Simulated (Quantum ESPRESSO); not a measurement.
# The band structure of SrCl₂

A single layer of SrCl₂ with a hexagonal cell, 2.8 Å from its lowest to its highest nuclei, with a = 4.451 Å in the plane. These bands were taken from a PBE calculation by Quantum ESPRESSO (a plane-wave cutoff of 762 eV). Dots are the computed points. Zero is the top of the valence band.

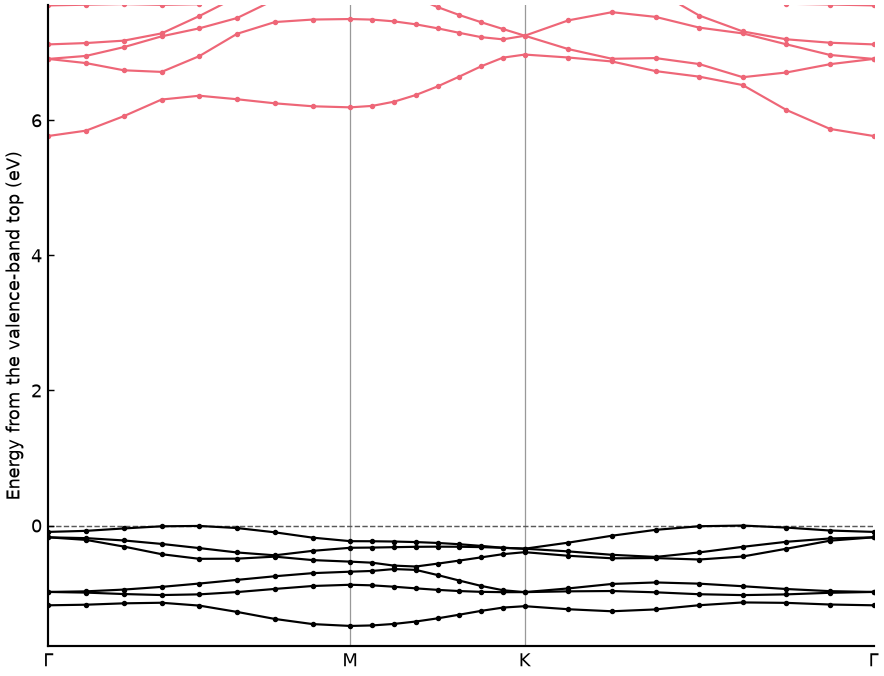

## Exercises

1. Where on the path is the highest filled state?
2. Where is the bottom of the conduction band?
3. Is the gap on this path direct, and how large is it?

## Answers

1. Between Γ and K (about 38 % of the way from Γ). Another maximum, between Γ and M (about 50 % of the way from Γ), lies only 6 meV lower.
2. At Γ.
3. Indirect, 5.77 eV; the smallest vertical gap is 5.86 eV.

PBE as a rule gives too small a gap, so the measured one is probably larger.

Wall times in the study that this comes from, which may hold more runs than are used here (Quantum ESPRESSO's pw.x, PBE, SrCl2, 3 atoms, cutoff 56 Ry), all on 4 MPI ranks of Arm Neoverse V1, shared host:

| run | k-mesh | wall time |
| --- | --- | --- |
| SCF | 9×9×1 | 18 s |
| bands at fixed density | – | 16 s |

Each time is that of one step. Some steps read the files of earlier runs, which need not all be listed here.

[This study's Quantum ESPRESSO runs used version 7.5.]
